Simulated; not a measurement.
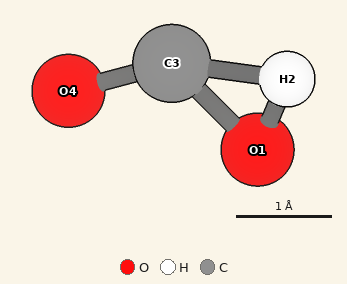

The structure as given in the input (ball-and-stick view, seen at a tilt; atoms are numbered from 1 in the order of the input). Bond lengths as drawn: C–H 1.24 Å, C–O 1.21 to 1.33 Å and H–O 0.97 Å.

**Two runs on CHO₂**

System: CHO₂, charge −1.
Method of run 1: RHF-MP2, frozen core/def2-TZVPD.

Text and figures count atoms from 1; the logs count them from 0 in places.

Input file, run 1:
```yaml
crystal:
  periodic: [false, false, false]
  atoms:
    - { symbol: O, position_ang: [-0.139351, -0.188074, -0.581214] }
    - { symbol: H, position_ang: [0.396559, 0.618051, -0.56972] }
    - { symbol: C, position_ang: [0.202339, 0.281814, 0.609617] }
    - { symbol: O, position_ang: [-0.242632, -0.420694, 1.490636] }
total_charge: -1
basis:
  gaussian: { orbitals: def2-TZVPD }
hamiltonian:
  xc: hf
output:
  forces: true
correlation:
  method: mp2
```

Command:
```bash
dft run input.yaml --threads 1 --pin off --max-ram 2560MiB --backend cpu --events-out ev --progress --plain --runs-dir out
```

Hardware: 1 thread of Intel Xeon (Granite Rapids), 128 GiB of memory available, shared host.

Output (run 1):
```
Engine: dft, x86_64-unknown-linux-gnu
Functional definition: HF
  exchange = exact_x
  correlation = 0
810 factors; integrals over basis functions are off by at most 1.1e-3 eV
mean field evaluation 1: about -5118.1761 eV, gradient 2.6e1 eV
mean field evaluation 2: about -5118.1784 eV, gradient 2.6e1 eV
mean field evaluation 4: about -5119.7496 eV, gradient 3.6e0 eV
mean field evaluation 8: about -5119.7913 eV, gradient 2.2e-1 eV
mean field -5119.79164039 eV, -188.1488724648 hartree, gradient 3.0e-6 eV, S^2 0.000000; 0 other end points of the search recorded, 0 dependent functions left out
3 core orbitals not correlated: weight in the atoms' cores, before any rotation towards them, 1.000 or more for the frozen orbitals, at most 0.000 for the correlated occupied ones
reference -5119.79164039 eV, -188.1488724648 hartree; 9, 9 occupied and 114, 114 virtual orbitals, 810 factors
second order -17.66665486 eV of doubles, -0.00000000 eV of singles
the calculation of the forces begins
Total energy: -5137.45829525 eV, -188.7981100561 hartree
Atom 0 at    -0.139351    -0.188074    -0.581214 Å, force    -1.367798    -1.906016    -4.094861 eV/Å
Atom 1 at     0.396559     0.618051    -0.569720 Å, force     1.913475     3.039134    -4.276898 eV/Å
Atom 2 at     0.202339     0.281814     0.609617 Å, force    -0.292505    -0.633263     5.181934 eV/Å
Atom 3 at    -0.242632    -0.420694     1.490636 Å, force    -0.253172    -0.499855     3.189825 eV/Å
Dipole moment:    -0.015562    -0.012548    -0.291871 e Å
```

The input of run 2 differs as follows (lines with − go, lines with + come):
```diff
-    - { symbol: O, position_ang: [-0.139351, -0.188074, -0.581214] }
-    - { symbol: H, position_ang: [0.396559, 0.618051, -0.56972] }
+    - { symbol: O, position_ang: [-0.355712, -0.485611, -1.335257] }
+    - { symbol: H, position_ang: [-0.795301, -1.12566, -1.913415] }
```

What does this change do to the results?

With the same method and basis, run 2 lies 25.1 kcal/mol lower. The largest force goes from 5.585 to 4.929 eV/Å.

Output (run 2):
```
Engine: dft, x86_64-unknown-linux-gnu
Functional definition: HF
  exchange = exact_x
  correlation = 0
806 factors; integrals over basis functions are off by at most 1.1e-3 eV
mean field evaluation 1: about -5119.0263 eV, gradient 2.8e1 eV
mean field evaluation 2: about -5119.0288 eV, gradient 2.8e1 eV
mean field evaluation 4: about -5120.8940 eV, gradient 3.7e0 eV
mean field evaluation 8: about -5120.9304 eV, gradient 2.0e-1 eV
mean field -5120.93064952 eV, -188.1907302783 hartree, gradient 1.5e-6 eV, S^2 0.000000; 0 other end points of the search recorded, 0 dependent functions left out
3 core orbitals not correlated: weight in the atoms' cores, before any rotation towards them, 1.000 or more for the frozen orbitals, at most 0.000 for the correlated occupied ones
reference -5120.93064952 eV, -188.1907302783 hartree; 9, 9 occupied and 114, 114 virtual orbitals, 806 factors
second order -17.61793179 eV of doubles, -0.00000000 eV of singles
the calculation of the forces begins
Total energy: -5138.54858131 eV, -188.8381773298 hartree
Atom 0 at    -0.355712    -0.485611    -1.335257 Å, force     0.242806     0.370014    -0.123130 eV/Å
Atom 1 at    -0.795301    -1.125660    -1.913415 Å, force    -0.176979    -0.268948     0.069601 eV/Å
Atom 2 at     0.202339     0.281814     0.609617 Å, force    -1.846742    -2.910631     3.523502 eV/Å
Atom 3 at    -0.242632    -0.420694     1.490636 Å, force     1.780915     2.809565    -3.469973 eV/Å
Dipole moment:    -0.035310    -0.084840     0.850897 e Å
```

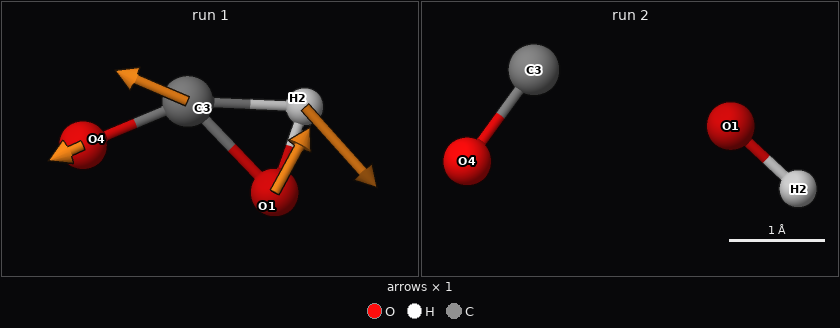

The two input geometries at one scale (ball-and-stick view, seen on its broad side). The orange arrows on the first give the shifts of the atoms after the best rigid fit, at true length. The atom that moves furthest after the best rigid fit is H2 (1.16 Å). Largest moves by element: H 1.16 Å, C 0.85 Å, O 0.81 Å. Among the contacts that change: H2–C3 1.242 → 3.056 Å, O1–C3 1.325 → 2.164 Å.

The two runs side by side:

| quantity | run 1 | run 2 |
| --- | --- | --- |
| outcome | converged | converged |
| total energy (hartree) | −188.798110 | −188.838177 |
| largest force (eV/Å) | 5.585 | 4.929 |
| basis functions | 123 | 123 |
| wall time (shared host) | 2.1 s | 1.9 s |
